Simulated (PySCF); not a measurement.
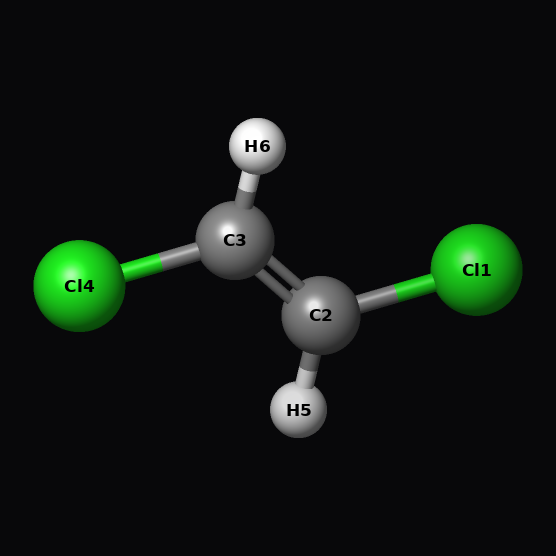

Computed geometry: PBE0-D3(BJ)/def2-SVP optimisation. No frequency run is at hand to confirm it as a minimum. Properties computed with B3LYP/cc-pVTZ indirect spin-spin coupling, non-relativistic, gas phase (PySCF 2.14.0). Isotopes: 13C, 1H.

Give the spin–spin coupling constants of these pairs, with the number of bonds between them: C2/H5, C2/C3, C3/H6, C2/H6, C3/H5, H5/H6.

```tsv
pair	bonds apart	J (Hz)
C2, H5	1	187.9
C2, C3	1	118.4
C3, H6	1	187.9
C2, H6	2	1.5
C3, H5	2	1.5
H5, H6	3	11.1
```

The B3LYP/cc-pVTZ indirect spin-spin coupling run behind this (6 atoms in its input) took 11 s (wall time) on one thread of Arm Neoverse V2, with a peak memory of 0.63 GiB. The host was shared with other jobs.
